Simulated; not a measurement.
**Geometry relaxation, with input and output: RaCl2 (part 2 of 2)**

Continued. System: RaCl2 (slab, 9 atoms in the cell). Method: DFT PBEsol, scalar-relativistic, plane waves, PAW, no spin polarisation; cutoff 600 eV, 6×6×1 k-mesh, Gaussian smearing of 0.05 eV. It belongs to a series of runs on one base structure; here: (1 1 1) slab, atoms relaxed.

Geometry of the input (Å; fractional positions):
```
5.2409  0.0000  0.0000
-2.6204  4.5387  0.0000
0.0000  0.0000  25.6979
Cl 0.0000  0.0000  0.2919
Ra 0.6667  0.3333  0.3335
Cl 0.3333  0.6667  0.3751
Cl 0.6667  0.3333  0.4584
Ra 0.3333  0.6667  0.5000
Cl 0.0000  0.0000  0.5416
Cl 0.3333  0.6667  0.6249
Ra 0.0000  0.0000  0.6665
Cl 0.6667  0.3333  0.7081
```

```
WARN: The output density's exchange-correlation potential varies sharply where the density is thin. Do not read a vacuum level from v_tot or v_xc, or from such a field of the output density. On a cell that repeats whose density bears no net charge and no dipole along the vacuum's axis use v_es (v_loc + v_h of the components); under efield.dipole_correction with no amplitude use v_es + v_field, which holds any external_charges[].barrier, or the levels of the report's work_function block, which leave it out; under a non-zero efield.amplitude the vacuum is tilted and has no level; on a cell that repeats and bears such a dipole with no correction it is tilted too, and efield.dipole_correction with no amplitude gives each side of its ramp a level where efield: is served; in a cell that repeats whose density bears a net charge (total_charge, or a fill off its count) it is curved and has none; of a slab under crystal.periodic whose density bears no net charge use v_es, which has a level on each side, short of where the two are joined; of another it falls or rises all the way out and has none; of a slab beside external_charges read slab_vacuum_level instead, which it has where they leave it neutral. The grid or the basis barely resolves most such structure, and the values can differ between equally converged runs; as a rule a tighter scf.convergence.dr2_threshold does not remove it. Where the density itself ripples (under the LDA too) a higher basis.ecutwfc lessens it. The files hold the spikes' plane waves up to the density's cutoff. Files: v_tot_of_output_density and the like, and their columns of v_z.tsv (output.write_potential); v_xc_of_output_density and the like, and their columns of v_comp_z.tsv (output.write_potential_components). Measured: with its Gaussian average of σ = 0.25 Å subtracted twice, the exchange-correlation potential is over 0.1 eV at 1237 of the grid points where the equally averaged density (valence and model cores) is under 1e-3 e/Å³, and 0.290 eV at the most among them, at an averaged density of 8.8e-4 e/Å³. The input density's (outcome.potential() and, of a run that writes arrays, v_tot and v_xc) is over 0.1 eV, so measured, at 1228 points of its own thin density, 0.290 eV at the most. See output.write_potential in the manual, Limitations
SCF converged after 5 iterations
Free energy (F): -51943.174344 eV
Harris-Foulkes:  -51943.174344 eV  (|F-HF|=2.12e-8)
Internal energy: -51943.174344 eV  (E = F + TS)
E sigma→0 (E₀):  -51943.174344 eV
Fermi energy:    0.938718 eV
Dipole field:    D = -0.000000 V/Å  (p = -0.000001 e·Å, saw-weighted, corrected)
Work function:   Φ+ = 4.5007 eV   Φ− = 4.5007 eV
Levels:          The Fermi level and band energies are counted from a zero that moves with the ramp; work functions are not
--- Per-component energies (eV) ---
  E_band       = -2473.987613
  E_kinetic    = 1942.939005
  E_local      = -56894.526065  (includes V_loc(G=0)·N_el)
  E_nonlocal   = 1638.198506
  E_hartree    = 26704.376955
  E_xc         = -2420.189463
  E_vxc        = -1318.440638  (∫ρ·V_xc dr)
  E_paw        = -37630.902503  (= ΣΔE_a)
  E_vpaw       = -1250.908329  (= ΣTr[D̂ρ^β])
  E_aug_tail   = 0.000724  (compensation charges beyond the density's cutoff)
  E_efield     = 0.000000  (sawtooth field / dipole correction)
  E_vefield    = 0.000000  (∫n·V_field dr)
  E_ewald      = 14715.803260
  E_core_change = 1.125236  (= ΣΔE_core)
  E_smearing   = -0.000000  (= −TS)
  E_closure    = -0.000000  (closes the sum)
  Σ components = -51943.174344   (vs F -51943.174344, Δ=0.00e0)
--- Forces (eV/Å), atoms counted from 1 ---
  atom   1  Cl     0.00000000    -0.00000000    -0.00172115
  atom   2  Ra    -0.00000000     0.00000000     0.00321586
  atom   3  Cl    -0.00000000     0.00000000    -0.00354722
  atom   4  Cl     0.00000000    -0.00000000    -0.00135281
  atom   5  Ra    -0.00000000    -0.00000000    -0.00000125
  atom   6  Cl    -0.00000000     0.00000000     0.00135355
  atom   7  Cl     0.00000000    -0.00000000     0.00354830
  atom   8  Ra     0.00000000    -0.00000000    -0.00321763
  atom   9  Cl    -0.00000000     0.00000000     0.00172259
  max |Σ_I F_I| component: 2.35e-7 eV/Å
--- Band table (eV; the first three rows and the last of 7) ---
  k-point 0: bands = ["-62.3543", "-62.3543", "-62.3492", "-62.3492", "-62.3492", "-62.3492", "-62.3270", "-62.3270", "-62.3270", "-62.3270", "-62.2160", "-62.2160", "-62.2116", "-62.2116", "-62.2089", "-28.3930", "-28.3929", "-28.2833", "-14.4341", "-14.3976", "-14.0886", "-13.9952", "-13.6345", "-13.6300", "-10.1488", "-10.1488", "-10.1361", "-10.1361", "-10.1106", "-10.0840", "-10.0840", "-10.0563", "-9.8542", "-3.3035", "-3.3035", "-3.2028", "-2.9690", "-2.9690", "-2.8423", "-2.8423", "-2.7059", "-2.5944", "-2.1859", "-2.0496", "-2.0496", "-1.8614", "-1.7643", "-1.7080", "-1.7080", "-1.6771", "-1.6771", "3.4919", "3.9509", "4.7522", "4.7706", "4.7706", "5.0635", "5.0635", "5.2640", "5.2640", "5.3644", "5.6076"]
  k-point 1: bands = ["-62.3543", "-62.3543", "-62.3492", "-62.3492", "-62.3492", "-62.3492", "-62.3270", "-62.3270", "-62.3270", "-62.3270", "-62.2160", "-62.2160", "-62.2116", "-62.2116", "-62.2089", "-28.3916", "-28.3915", "-28.2819", "-14.4475", "-14.3870", "-14.1293", "-14.0369", "-13.6514", "-13.6482", "-10.1718", "-10.1562", "-10.1558", "-10.1429", "-10.1027", "-10.0681", "-10.0519", "-9.9841", "-9.8667", "-3.2108", "-3.1590", "-3.1302", "-2.9650", "-2.8759", "-2.8156", "-2.7402", "-2.7085", "-2.5472", "-2.3705", "-2.1289", "-2.1016", "-1.8167", "-1.7658", "-1.7430", "-1.6951", "-1.6908", "-1.6474", "3.9304", "4.2409", "4.7617", "4.8780", "4.9156", "4.9299", "5.0159", "5.2161", "5.4354", "5.6854", "5.8026"]
  k-point 2: bands = ["-62.3543", "-62.3543", "-62.3492", "-62.3492", "-62.3492", "-62.3492", "-62.3270", "-62.3270", "-62.3270", "-62.3270", "-62.2160", "-62.2160", "-62.2116", "-62.2116", "-62.2089", "-28.3889", "-28.3888", "-28.2791", "-14.4716", "-14.3508", "-14.2080", "-14.1294", "-13.6889", "-13.6873", "-10.2303", "-10.2163", "-10.1958", "-10.1904", "-10.1397", "-10.0742", "-9.8948", "-9.8775", "-9.7382", "-3.3965", "-3.0051", "-2.9913", "-2.9187", "-2.8347", "-2.7144", "-2.6463", "-2.4468", "-2.3842", "-2.2780", "-2.1513", "-2.1428", "-1.8531", "-1.7884", "-1.7840", "-1.7745", "-1.6549", "-1.6247", "4.3609", "4.6629", "4.7560", "4.9284", "4.9904", "5.2825", "5.5503", "5.5689", "5.7462", "5.8784", "6.0866"]
  k-point 6: bands = ["-62.3543", "-62.3543", "-62.3492", "-62.3492", "-62.3492", "-62.3492", "-62.3270", "-62.3270", "-62.3270", "-62.3270", "-62.2160", "-62.2160", "-62.2116", "-62.2116", "-62.2089", "-28.3868", "-28.3868", "-28.2770", "-14.3565", "-14.3565", "-14.2825", "-14.2294", "-13.7619", "-13.7619", "-10.2523", "-10.2523", "-10.2015", "-10.0100", "-9.9987", "-9.9987", "-9.9153", "-9.9153", "-9.8567", "-3.3890", "-3.1472", "-3.1472", "-2.8305", "-2.8305", "-2.5094", "-2.4632", "-2.4082", "-2.4082", "-2.0254", "-2.0188", "-2.0188", "-1.8906", "-1.8061", "-1.7896", "-1.7896", "-1.6585", "-1.6585", "4.5025", "4.5025", "4.9689", "5.0995", "5.2475", "5.2475", "5.8279", "5.8279", "5.8542", "6.0594", "6.0594"]
--- Relaxed structure (3 steps of the walk, 3 accepted, 0 SCFs on fresh bases) ---
  F+E_penalty+E_count = -51943.17434410 eV   max|allowed force component| = 3.548e-3 eV/Å
  atoms:
    - { symbol: Cl, position: [8.540040750621543e-20, 4.05472938584876e-34, 0.2923233345553243] }
    - { symbol: Ra, position: [0.6666666666666666, 0.33333333333333337, 0.33429410953800265] }
    - { symbol: Cl, position: [0.33333333333333337, 0.6666666666666667, 0.37602474639513067] }
    - { symbol: Cl, position: [0.6666666666666666, 0.33333333333333337, 0.4579173205100148] }
    - { symbol: Ra, position: [0.33333333333333337, 0.6666666666666667, 0.5000000072606463] }
    - { symbol: Cl, position: [8.224307971247079e-20, -6.695018288261907e-34, 0.5420826866427889] }
    - { symbol: Cl, position: [0.33333333333333337, 0.6666666666666667, 0.6239752605884414] }
    - { symbol: Ra, position: [-1.4733541882920246e-19, 2.2159567573824626e-34, 0.6657058932160986] }
    - { symbol: Cl, position: [0.6666666666666666, 0.33333333333333337, 0.7076766412935526] }
```

Trajectory as extended XYZ (Å, eV, eV/Å), 3 frames, from step=1 to step=3
```
9
Lattice="5.2409 0.0000 0.0000 -2.6204 4.5387 0.0000 0.0000 0.0000 25.6979" Properties=species:S:1:pos:R:3:forces:R:3 step=1 energy=-51943.17152
Cl    0.0000    0.0000    7.5000    0.0000   0.0000  -0.0180
Ra    2.6204    1.5129    8.5698    0.0000   0.0000   0.0659
Cl    0.0000    3.0258    9.6396    0.0000   0.0000   0.0354
Cl    2.6204    1.5129   11.7792    0.0000   0.0000  -0.0692
Ra    0.0000    3.0258   12.8489    0.0000   0.0000   0.0000
Cl    0.0000    0.0000   13.9187    0.0000   0.0000   0.0692
Cl    0.0000    3.0258   16.0583    0.0000   0.0000  -0.0354
Ra    0.0000    0.0000   17.1281    0.0000   0.0000  -0.0659
Cl    2.6204    1.5129   18.1979    0.0000   0.0000   0.0180
9
Lattice="5.2409 0.0000 0.0000 -2.6204 4.5387 0.0000 0.0000 0.0000 25.6979" Properties=species:S:1:pos:R:3:forces:R:3 step=2 energy=-51943.17395
Cl    0.0000    0.0000    7.5145    0.0000   0.0000   0.0082
Ra    2.6204    1.5129    8.5996    0.0000   0.0000  -0.0372
Cl    0.0000    3.0258    9.6586    0.0000   0.0000   0.0266
Cl    2.6204    1.5129   11.7724    0.0000   0.0000   0.0005
Ra    0.0000    3.0258   12.8489    0.0000   0.0000   0.0000
Cl    0.0000    0.0000   13.9255    0.0000   0.0000  -0.0005
Cl    0.0000    3.0258   16.0393    0.0000   0.0000  -0.0266
Ra    0.0000    0.0000   17.0983    0.0000   0.0000   0.0372
Cl    2.6204    1.5129   18.1834    0.0000   0.0000  -0.0082
9
Lattice="5.2409 0.0000 0.0000 -2.6204 4.5387 0.0000 0.0000 0.0000 25.6979" Properties=species:S:1:pos:R:3:forces:R:3 step=3 energy=-51943.17434
Cl    0.0000    0.0000    7.5121    0.0000   0.0000  -0.0017
Ra    2.6204    1.5129    8.5907    0.0000   0.0000   0.0032
Cl    0.0000    3.0258    9.6630    0.0000   0.0000  -0.0035
Cl    2.6204    1.5129   11.7675    0.0000   0.0000  -0.0014
Ra    0.0000    3.0258   12.8489    0.0000   0.0000   0.0000
Cl    0.0000    0.0000   13.9304    0.0000   0.0000   0.0014
Cl    0.0000    3.0258   16.0348    0.0000   0.0000   0.0035
Ra    0.0000    0.0000   17.1072    0.0000   0.0000  -0.0032
Cl    2.6204    1.5129   18.1858    0.0000   0.0000   0.0017
```

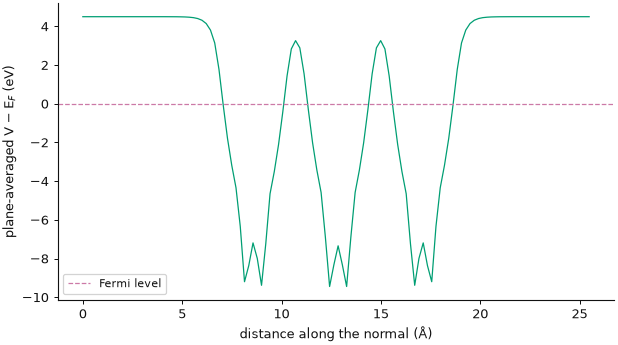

Figure 1. Plane average of the electrostatic potential energy of an electron across the cell, from the Fermi level. The vacuum level lies 4.50 eV above the Fermi level.

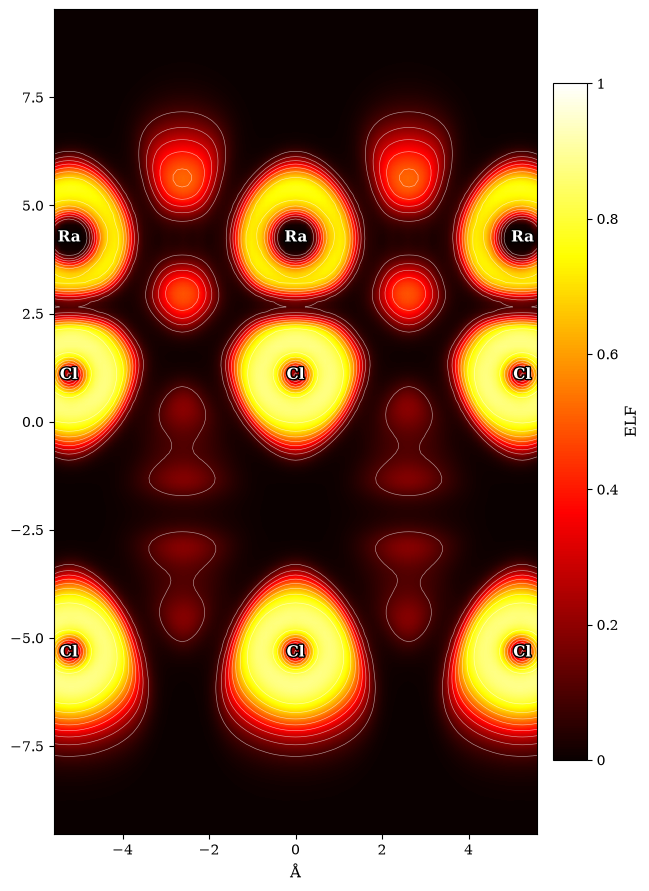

Figure 2. Electron localisation function on the (010) plane of the calculation cell, a cut from vacuum to vacuum. The plane passes through Cl and Ra nuclei. Ra–Cl (3.18 Å): the ELF is about 0.10 at the midpoint, which marks ionic bonding with no shared pair. The strong features right at Ra lie inside the PAW spheres (semicore, d or f shells) and say nothing about bonding. The plotted fields are those of the smooth pseudo-waves, so they aren't physical inside the PAW spheres.

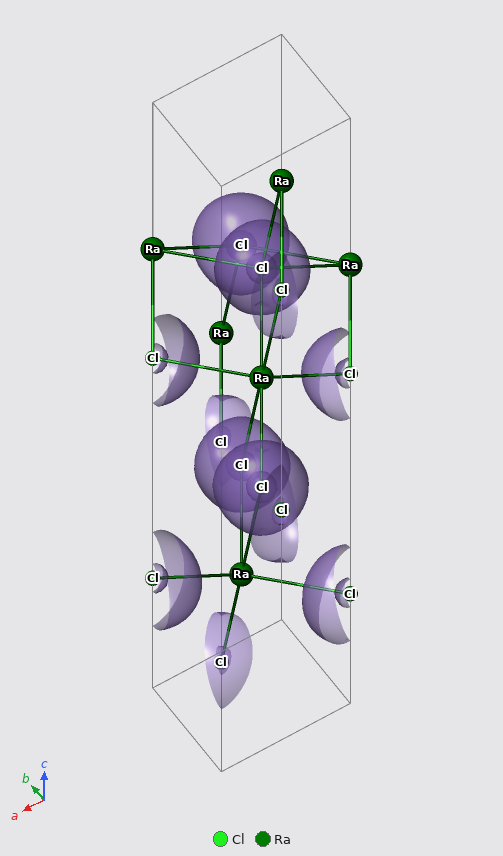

Figure 3. Isosurface of the electron localisation function at 0.7 (purple), seen at an oblique angle. Core shells and regions of very low density are left out. Sticks mark near contacts. Counts are for one cell; the picture repeats the cell along the surface.

Results in brief

```csv
quantity,value
outcome,converged
electrons treated,102
free energy,−51943.1743 eV
"vacuum level above the Fermi level, top face",4.50 eV
"vacuum level above the Fermi level, bottom face",4.50 eV
Fermi energy,0.939 eV
gap on the k-point mesh,5.11 eV
final volume,611.27 Å³
vacuum level above the Fermi level (upper face),4.50 eV
largest force (length of the vector) at the end,0.004 eV/Å
wall time,1.7 min (CPU time 3.1 min)
peak memory,2.1 GiB
```

The program warns: the exchange-correlation potential is rough where the density is thin. Spin–orbit coupling is left out, which matters for Ra.

Hardware used: 2 threads of Arm Neoverse V1. The host was shared, and the program was a development build.
